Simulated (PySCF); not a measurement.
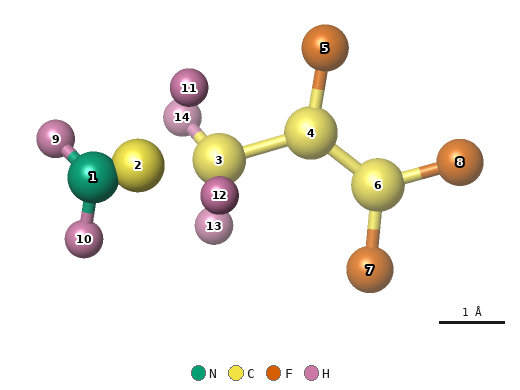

The input geometry (ball-and-stick view, seen at a tilt; atoms are numbered from 1 in the order of the input). Sticks are drawn by distance; a stretched bond gets none, so the picture shows separate pieces.

## Excited-state calculation, with input and output: C4H6F3N

System: C4H6F3N.
Method: TDA PBE0/pcSseg-0, vertical, gas phase, core orbitals frozen in the response (PySCF 2.14.0).

Some settings of this run were made unusual or wrong on purpose. The geometry comes from this level: GFN2-xTB, altered.

### Input
```
{"job": {"kind": "uv", "xc": "PBE0", "basis": "pcSseg-0", "nstates": 6, "ntriplets": 5, "tda": true, "scf": {"max_cycle": 71}}, "charge": 0, "multiplicity": 1}
N     -1.175785     0.436171     2.078776
C     -0.762887     0.082257     1.606554
C      0.114627     0.581503    -0.077801
C      0.977072    -0.214682    -0.992828
F      2.218019    -0.479753    -0.538608
C      0.610534    -0.712741    -2.167094
F     -0.594629    -0.502431    -2.691723
F      1.353900    -1.449529    -2.979687
H     -0.681246     1.226304     2.477422
H     -2.023996     0.776787     1.640290
H      0.530937    -0.640709     1.665241
H     -0.916749    -1.130928     0.766470
H     -0.753370     0.946843    -0.628175
H      0.689998     1.434349     0.291218
```

The first line tells a small driver script what to run in PySCF; the rest is the geometry in Å.

Run on 1 CPU thread, shared host.

Command:
```bash
OMP_NUM_THREADS=1 python <driver script> task.json out
```

### What the program printed
```
final grid: 122872 points
cycle   1  E = -506.4264782898  dE =  3.686e+00  |g| = 1.006e+00  |ddm| = 4.525e+00
cycle   2  E = -506.1933065984  dE =  2.332e-01  |g| = 1.449e+00  |ddm| = 3.064e+00
cycle   3  E = -506.6474587828  dE = -4.542e-01  |g| = 1.898e-01  |ddm| = 1.988e+00
cycle   4  E = -506.6578417250  dE = -1.038e-02  |g| = 6.538e-02  |ddm| = 4.858e-01
cycle   5  E = -506.6589620990  dE = -1.120e-03  |g| = 2.870e-02  |ddm| = 1.476e-01
cycle   6  E = -506.6591700138  dE = -2.079e-04  |g| = 5.635e-03  |ddm| = 4.421e-02
cycle   7  E = -506.6591792270  dE = -9.213e-06  |g| = 2.193e-03  |ddm| = 1.470e-02
cycle   8  E = -506.6591803778  dE = -1.151e-06  |g| = 7.299e-04  |ddm| = 4.824e-03
cycle   9  E = -506.6591805278  dE = -1.500e-07  |g| = 3.376e-04  |ddm| = 2.039e-03
cycle  10  E = -506.6591805727  dE = -4.493e-08  |g| = 6.917e-05  |ddm| = 1.154e-03
cycle  11  E = -506.6591805739  dE = -1.131e-09  |g| = 3.051e-05  |ddm| = 1.744e-04
cycle  12  E = -506.6591805742  dE = -2.983e-10  |g| = 7.142e-06  |ddm| = 1.336e-04
converged SCF energy = -506.6591805742

Static polarisability (au): isotropic 73.004, principal 52.471 61.764 104.777

Singlet excitations
state   eV       nm        f      main configurations
  1   2.3401    529.8   0.02795   H->L 0.97
  2   3.5504    349.2   0.00836   H->L+2 0.73, H->L+1 0.19
  3   3.9294    315.5   0.33822   H->L+1 0.76, H->L+2 0.15
  4   4.8915    253.5   0.01299   H-2->L 0.80, H-1->L+1 0.13
  5   5.0289    246.5   0.00255   H-1->L+1 0.85, H-2->L 0.12
  6   5.5766    222.3   0.15107   H-1->L+2 0.43, H-1->L 0.23, H->L+3 0.20

Triplet excitations (Tamm-Dancoff, eV): 1.5768 2.1146 2.5544 3.4008 4.0887
```

### Outcome

```tsv
quantity	value
outcome	converged
total energy	−506.659181 hartree
HOMO	−4.74 eV
LUMO	−1.40 eV
dipole moment	6.39 D
mean polarisability	73.00 a.u.
lowest singlet excitation	2.34 eV
wall time	9.2 s
peak memory	0.53 GiB
```

Some settings of this run were drawn to be unusual or wrong. It converged; results that depend on the unusual settings are not reference values.

Hardware used: one thread of Arm Neoverse V2. The machine was shared with other jobs.
